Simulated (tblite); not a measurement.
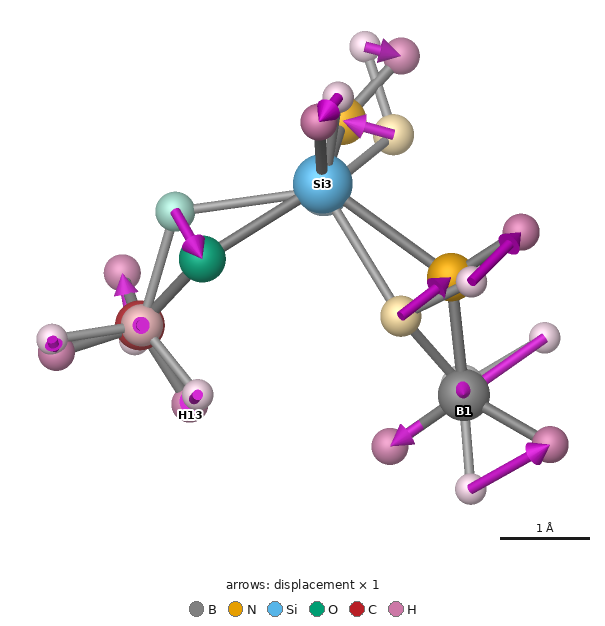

This is a relaxation of CH$_{8}$BN$_{2}$OSi (multiplicity 2). The starting structure is drawn faded, the final one solid; purple arrows show the displacements, at their true length. The two geometries are superimposed by the best rigid fit.

Style: ball-and-stick. Shown face on.

Theory: GFN2-xTB geometry optimisation, gas phase in tblite 0.8.0. 

Which element moves most?

Hydrogen: up to 2.16 Å, against 0.82 Å for nitrogen.

Describe the change and its energy.

The largest move after the best rigid fit is that of an H atom, 2.16 Å. Largest moves by element: H 2.16 Å, N 0.82 Å, O 0.74 Å, B 0.43 Å, C 0.19 Å, Si 0.12 Å. Near-neighbour distances that change, for instance: B–N 1.530 → 1.374 Å, N–Si 1.801 → 1.680 Å, O–Si 1.705 → 1.612 Å, H–N 1.065 → 1.007 Å. Among the angles between lasting bonds that change: N–Si–H 106.0° → 126.0°, Si–N–H 105.3° → 124.1°, B–N–Si 113.2° → 129.5°. Among other motions, groups turn about N–Si by about 90°, O–Si by about 50°, C–O by about 35°. After 140 geometry steps the energy has fallen by 179.5 kJ/mol. The run took 0.79 s on 1 thread of Arm Neoverse V2 (shared host).
